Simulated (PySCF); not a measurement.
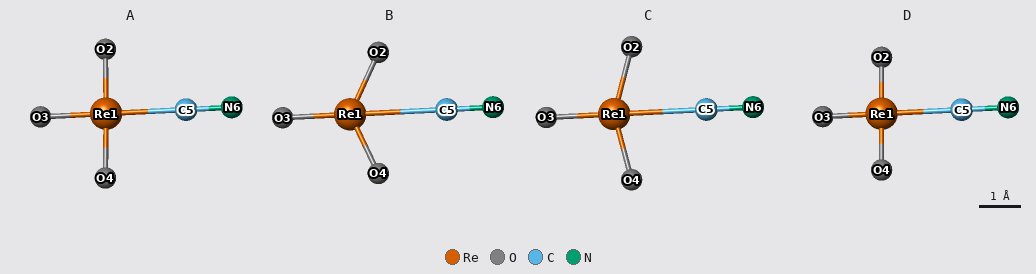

4 geometries from one relaxation of ReCNO$_{3}$, in shuffled order. The picture is a ball-and-stick view, seen at a tilt.

Level of theory: RKS B3LYP, Re def2-SVP with ECP60, O def2-SVP, C def2-SVP, N def2-SVP; non-relativistic Hamiltonian with scalar-relativistic core potentials; density fitting (PySCF 2.14.0). Settings: symmetry kept (C2v).

Q: Put them in the order of the run, from the start to the converged end.

A: D, A, C, B. They are steps 0, 1, 5, 12, at +274.2 kcal/mol, +52.6 kcal/mol, +8.62 kcal/mol relative to the last. After 12 geometry steps the energy has fallen by 274.2 kcal/mol. Largest force component: 35 eV/Å at the start, 0.0024 eV/Å at the end. O3 moves most after the best rigid fit: 0.56 Å. By element the largest moves are O 0.56 Å, Re 0.34 Å, C 0.08 Å, N 0.07 Å. Among the contacts that change: Re1–C5 2.014 → 2.429 Å, Re1–O2 1.480 → 1.742 Å, Re1–O3 1.480 → 1.698 Å, C5–N6 1.170 → 1.166 Å. Bond angles that change, for instance: O2–Re1–O4 180.0° → 132.0°, O2–Re1–O3 90.0° → 114.0°, O2–Re1–C5 90.0° → 66.0°.

Timing: the PySCF run behind this (6 atoms in its input) took 37 s of wall time on 2 threads of Intel Xeon 6975P-C (Granite Rapids). The host was shared, so the time is rough.
